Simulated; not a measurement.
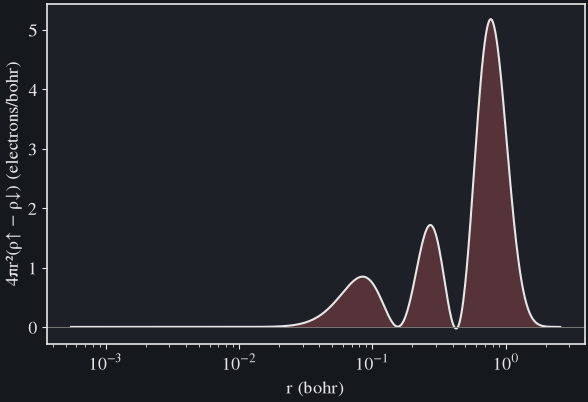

The uranium ion U¹⁷⁺ in the configuration [Xe] 4f14 5d7 (high spin). Level of theory: scalar-relativistic Kohn-Sham, LB94 model potential, spin-polarised, spherical densities, finite nucleus. Computed with the in-house radial solver.

The plot shows the radial spin density.

### What does the plot show?

The curve integrates to 3 unpaired electrons, held by 5d (+3). Its largest value, 5.18 electrons/bohr, lies near r = 0.77 bohr. Regions of the opposite sign are negligible.

The run behind this took 0.27 s on one thread (processor not recorded).
